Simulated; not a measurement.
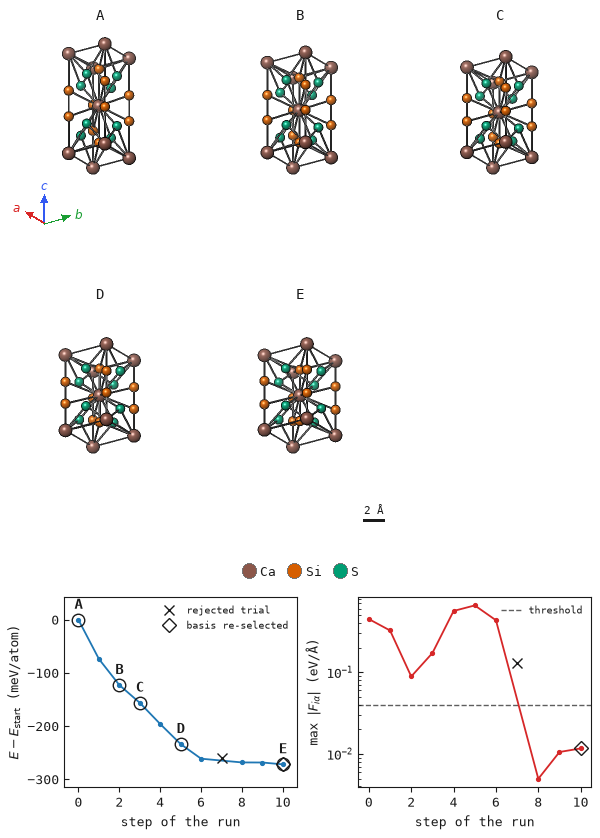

Frames of a relaxation of a crystal of CaSi2S2 (a generated structure, set up in I4/mmm) (coarse preliminary run), marked on the history of the run. The picture is a ball-and-stick view of the conventional cell (2 times the calculation's cell), seen from a free direction. Lengths and directions refer to the drawn axes.

Level of theory: DFT PBE, scalar-relativistic, plane waves, PAW.

The input:
```yaml
crystal:
  lattice:
    - [-2.14954135, 2.14954135, 5.37055766]
    - [2.14954135, -2.14954135, 5.37055766]
    - [2.14954135, 2.14954135, -5.37055766]
  atoms:
    - { symbol: Ca, position: [0.0, 0.0, 0.0] }
    - { symbol: Si, position: [0.62977701, 0.62977701, 0.0] }
    - { symbol: Si, position: [0.37022299, 0.37022299, 0.0] }
    - { symbol: S, position: [0.75, 0.25, 0.5] }
    - { symbol: S, position: [0.25, 0.75, 0.5] }
basis:
  ecutwfc: 420
kpoints:
  mp_grid: { grid: [6, 6, 6] }
hamiltonian:
  xc: pbe
scf:
  occupations: { method: gaussian, width: 0.1 }
  lower_state_search: "off"
output:
  forces: true
  stress: true
  eigenvalues: true
relax:
  adjacent_minimum: "off"
  f_tol: 0.04
  max_steps: 70
  cell: { stress_tol: 0.4 }
```

Launched with:
```bash
dft run input.yaml --threads 1 --pin off --max-ram 2560MiB --backend cpu --events-out ev --progress --plain --runs-dir out
```

What happens along the run?

After 8 accepted moves (10 points after the start) the energy has fallen by 272 meV per atom. Largest force component: 0.45 eV/Å at the start, 0.012 eV/Å at the end. Pressure: 1.09 GPa at the start and 0.19 GPa at the end. The line search rejected the trial step at point 7 of the run, counted from 0. At 1 point the geometry stayed and the basis and grid were re-selected for the new cell (energy shift of 3.5 meV per atom at most each time). The largest moves relative to the cell, 0.22 Å, are those of Si2 and Si3. Si2 goes along +c. Ca and S stay in place. The drawn cell changes as follows: a = b 4.299 → 5.058 Å (+17.7 %), c 10.741 → 8.015 Å (−25.4 %); the volume changes by +3.3 %. Near-neighbour distances that change, for instance: Ca1–Si2 3.977 → 2.752 Å, Ca1–Si2 (another image) 3.344 → 3.791 Å, Si2–Si3 2.788 → 2.511 Å, Ca1–S4 3.440 → 3.227 Å. Among the angles between lasting bonds that change: Ca1–S5–Ca1 77.4° → 103.2°, Ca1–S5–Ca1 127.6° → 112.7°. The space group stays I4/mmm (No. 139). The run took 86 s on 1 thread of Arm Neoverse N1 (shared host), peak memory 0.38 GiB. Energy changes below include the shifts from bases selected anew. From step 0 to 2: Si atoms move most (0.10 Å), volume +0.8 %, energy −123 meV per atom. From step 2 to 3: Si atoms move most (0.03 Å), volume −2.4 %, energy −33.4 meV per atom. From step 3 to 5: Si atoms move most (0.07 Å), volume −0.9 %, energy −77.6 meV per atom. From step 5 to 10: Si atoms move most (0.10 Å), volume +5.9 %, energy −38.1 meV per atom.
